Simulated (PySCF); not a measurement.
The calculation's input:

```
{"job": {"kind": "uv", "xc": "wB97X-D", "basis": "def2-SVPD", "ip": false, "nstates": 10}, "charge": 0, "multiplicity": 1}
B      1.073856    -0.089838    -1.966769
N      1.050824    -0.064217    -0.337364
C     -0.228823     0.019679     0.437737
C      0.127560     0.008679     1.923356
C     -0.936092     1.317916     0.070882
C     -1.090032    -1.187015     0.088579
H      1.551254    -0.901869    -0.032519
H      1.643446     0.719205    -0.054587
H      0.656828    -0.917234     2.201923
H     -0.782233     0.068410     2.537986
H      0.765710     0.867151     2.189200
H     -0.303237     2.192910     0.290260
H     -1.187928     1.340032    -0.996969
H     -1.860106     1.414712     0.658866
H     -1.346193    -1.191075    -0.978565
H     -0.567130    -2.129876     0.316087
H     -2.016700    -1.163782     0.679871
H      2.270609    -0.141848    -2.235134
H      0.561143     0.947987    -2.363072
H      0.479664    -1.095790    -2.330420
```

Run with:

```sh
OMP_NUM_THREADS=1 python probes_run.py task.json out
```

Geometry: PBE0-D3(BJ)/def2-SVP.

The calculation used wB97X-D/def2-SVPD, SCF density, gas phase in PySCF 2.14.0.

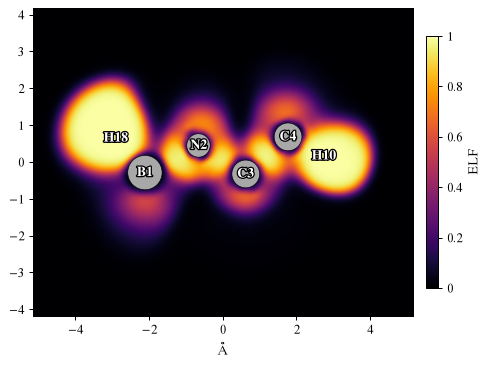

C₄H₁₄BN (B(NH2tBu)H3). ELF on the plane of atoms B1, N2 and C3. Grey discs cover the atomic cores.

Read the bonding off the picture.

The section cuts through B, N, C and H sites.
C–N (1.50 Å): the ELF peaks at about 0.95 between the atoms (a covalent bond).
C–C (1.53 Å): the ELF peaks at about 0.95 between the atoms, as expected for a shared electron pair.
B–N (1.63 Å): the ELF peaks at about 0.95 between the atoms (a polar covalent bond).
C–H (1.10 Å): the ELF climbs to about 1 towards the hydrogen, as it does in any bond to H (an ordinary covalent bond to hydrogen).
B–H (1.23 Å): the ELF climbs to about 1 towards the hydrogen: an ordinary covalent bond to hydrogen.

The TDDFT wB97X-D/def2-SVPD run behind this (20 atoms in its input) needed 2.3 min (wall time) on one thread of AMD EPYC, with a peak memory of 1 GiB. The host was shared with other jobs.
